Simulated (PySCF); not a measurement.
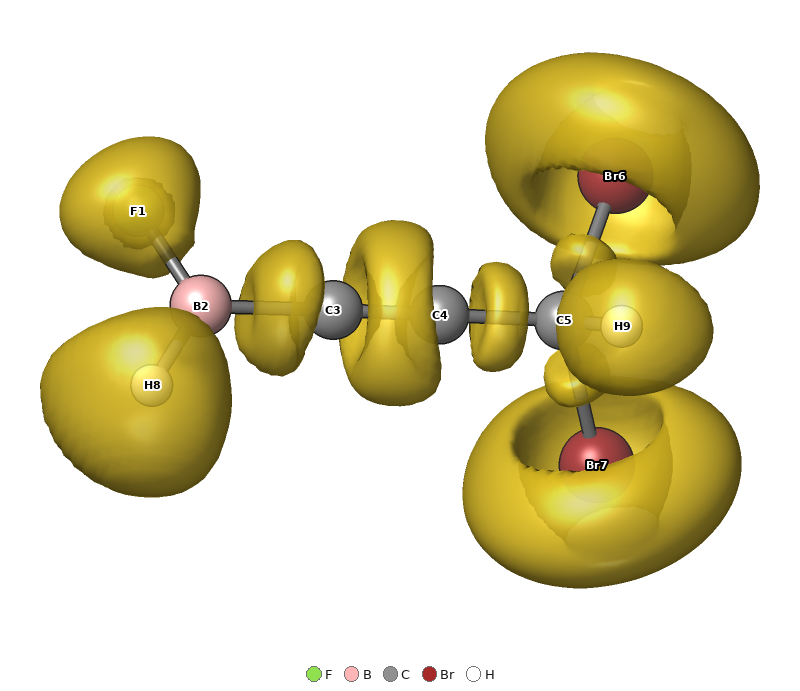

C3H2BBr2F (SMILES FBC#CC(Br)Br). Isosurface of the electron localisation function at 0.75 (yellow), seen at a tilt. Only the valence region is drawn (cores and ρ < 0.01 e/Å³ removed).

Geometry: GFN2-xTB.

All numbers below come from wB97X-D/def2-SVPD, SCF density, gas phase (PySCF).

Input file:

```
{"job": {"kind": "uv", "xc": "wB97X-D", "basis": "def2-SVPD", "nstates": 8, "ntriplets": 3}, "charge": 0, "multiplicity": 1}
F      3.088166    -0.831740     0.574388
B      2.336143     0.239935     0.618088
C      0.838928     0.099454     0.424188
C     -0.360207     0.015236     0.299733
C     -1.768159    -0.100746     0.095523
Br    -2.285808    -1.967821    -0.294256
Br    -2.339818     1.071957    -1.387652
H      2.849609     1.276756     0.810541
H     -2.345291     0.202963     0.970462
```

Launched as:

```sh
OMP_NUM_THREADS=1 python probes_run.py task.json out
```

**Where are the electrons localised?**

At this value the surface marks out two regions between bonded Br–C atoms (shared pairs), one region between bonded B–C atoms (shared pairs), two regions between bonded C–C atoms (shared pairs), two regions around hydrogen nuclei, one region on F in which the atom's valence shell and bonds are merged and two rings or bowls of non-bonding electrons around Br. Along the contacts the grid gives the following. C–C (1.21 Å): the ELF peaks at about 0.85 between the atoms (a short, multiple covalent bond). B–F (1.31 Å): the ELF peaks at about 0.85 between the atoms, as expected for a polar covalent bond.

Run time: the TDDFT wB97X-D/def2-SVPD run behind this (9 atoms in its input) took 31 s of wall time on one thread of Intel Xeon 6975P-C, with a peak memory of 0.9 GiB. The host was shared, so the time is rough.
